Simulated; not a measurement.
**BNH (quartet): inputs that go wrong at scale of all distances = 1.476**

3 inputs are run for BNH (quartet) as typed; the log has to tell whether the result can be used and what must change.

Computed with an electronic-structure code, Gaussian basis. Level: the settings change from run to run.

13 further runs of the same task are left out: 1 for a mislabelled method, 10 that didn't finish, 2 set aside as unsound or not needed.

## 1. What is computed

The geometry derives from a PBE0/def2-TZVP stationary point (not a proven minimum). All distances are scaled together.

3 atoms, charge 0, spin multiplicity 4.

Atoms are counted from 1 here; the program's logs count them from 0.

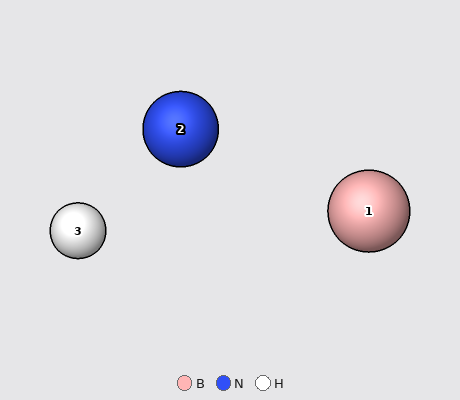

The geometry (boron pink, nitrogen blue, hydrogen white); atoms are numbered from 1 in the order of the file.

## 2. Input 1

File in.yaml:

```yaml
crystal:
  periodic: [false, false, false]
  atoms:
    - {symbol: B, position_ang: [0.000000, 0.117714, 1.274932]}
    - {symbol: N, position_ang: [0.000000, -0.173603, -0.867780]}
    - {symbol: H, position_ang: [0.000000, 1.149870, -1.615731]}
basis:
  gaussian: {orbitals: cc-pVDZ, point_charges: [{charge: -0.50, position_ang: [3.028, 0.834, -0.095]}]}
magnetization: {spin_polarized: false, initial_magnetization: 3}
correlation: {active_space: {window: {electrons: 5, orbitals: 5}, states: [{multiplicity: 4, weights: [1, 1]}], root: 2}}
scf: {lower_state_search: light}
```

Launch:

```console
dft run in.yaml --threads 1 --pin off --events-out ev --progress --plain --max-ram 2393MiB
```

Output:

```text
Error: the active space averages no state 2, counted from zero
```

Wall time 0.03 s (1 thread of Arm Neoverse V1, shared host).

What is wrong: The run was refused. The root asked for lies beyond the states averaged. Cure: average more states or name a lower root.

## 3. Input 2

File in.yaml:

```yaml
crystal:
  periodic: [false, false, false]
  atoms:
    - {symbol: B, position_ang: [0.000000, 0.117714, 1.274932]}
    - {symbol: N, position_ang: [0.000000, -0.173603, -0.867780]}
    - {symbol: H, position_ang: [0.000000, 1.149870, -1.615731]}
basis:
  gaussian: {orbitals: cc-pVDZ}
correlation: {method: fic_mrcisd_q, electrons: outside_noble_gas, active_space: {window: {electrons: 5, orbitals: 5}}}
magnetization: {spin_polarized: true, initial_magnetization: 3}
```

The command is unchanged.

Output:

```text
Error: invalid value for `correlation.active_space`: it starts from restricted Hartree–Fock orbitals; set hamiltonian.xc: hf without magnetization.spin_polarized
```

It took 0.03 s on 1 thread of Arm Neoverse V1, shared host.

**Diagnosis.** The run was refused. An active space is asked on unrestricted orbitals. To mend it, drop spin_polarized: true.

## 4. Input 3

File in.yaml:

```yaml
crystal:
  periodic: [false, false, false]
  atoms:
    - {symbol: B, position_ang: [0.000000, 0.117714, 1.274932]}
    - {symbol: N, position_ang: [0.000000, -0.173603, -0.867780]}
    - {symbol: H, position_ang: [0.000000, 1.149870, -1.615731]}
basis:
  gaussian: {orbitals: cc-pVDZ}
correlation: {active_space: {window: {electrons: 5, orbitals: 5}}}
magnetization: {spin_polarized: true, initial_magnetization: 3}
```

Launched as before.

Output:

```text
Error: invalid value for `correlation.active_space`: it starts from restricted Hartree–Fock orbitals; set hamiltonian.xc: hf without magnetization.spin_polarized
```

Wall time 0.03 s (1 thread of Arm Neoverse V1, shared host).

Diagnosis: The run was refused. An active space is asked on unrestricted orbitals. To mend it, drop spin_polarized: true.

## 5. Summary

| input | level | ended | cause | time |
| --- | --- | --- | --- | --- |
| 1 | CASSCF(5,5)/cc-pVDZ | refused | the root asked for lies beyond the states averaged | 0.03 s |
| 2 | MRCISD+Q(5,5)/cc-pVDZ | refused | an active space is asked on unrestricted orbitals | 0.03 s |
| 3 | CASSCF(5,5)/cc-pVDZ | refused | an active space is asked on unrestricted orbitals | 0.03 s |

3 refused.
